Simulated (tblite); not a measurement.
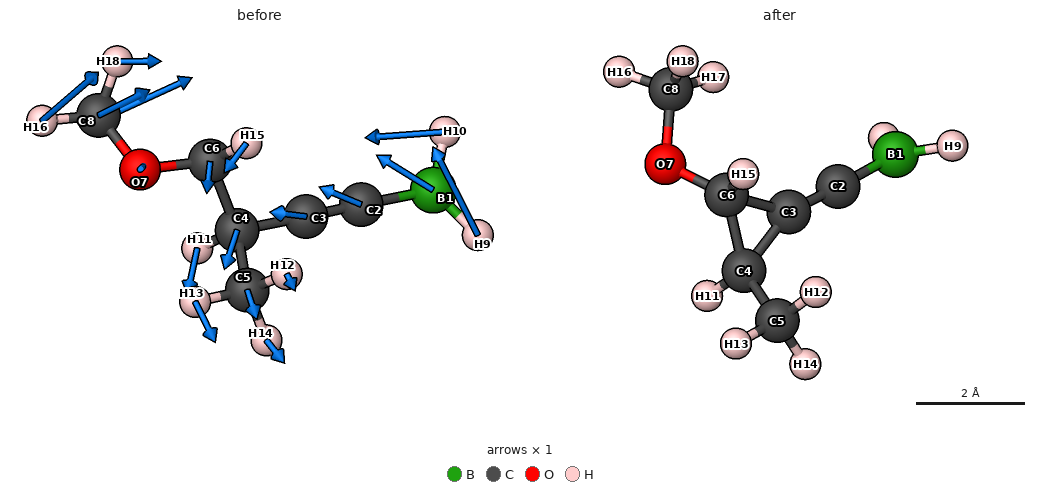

The structure of C6H10BO (multiplicity 2) before (left) and after (right) a relaxation, at one scale. The blue arrows give the displacements, at their true length.

The picture is a ball-and-stick view, seen at a tilt.

All numbers below come from tblite, GFN2-xTB geometry optimisation, gas phase. 

Q: Describe what moved and what it gained.

A: The largest moves after the best rigid fit, 1.99 Å, are those of H9 and H17. Largest moves by element: H 1.99 Å, B 1.27 Å, C 1.23 Å, O 0.98 Å. Some distances before and after: C3–C6 2.454 → 1.531 Å, B1–C2 1.541 → 1.468 Å, C2–C3 1.197 → 1.260 Å, C4–C6 1.533 → 1.490 Å. New bonds form, among them: C3–C6 (2.45 → 1.53 Å). Among the angles between lasting bonds that change: C3–C4–C6 109.5° → 61.7°, C2–C3–C4 178.4° → 155.0°, C5–C4–C6 110.7° → 120.7°. Among other motions, torsion angles change about C6–O7 by about 40°. The energy falls by 28.1 kcal/mol in 245 geometry steps. Cost: 1.3 s on 1 thread of Arm Neoverse V2 (shared host).
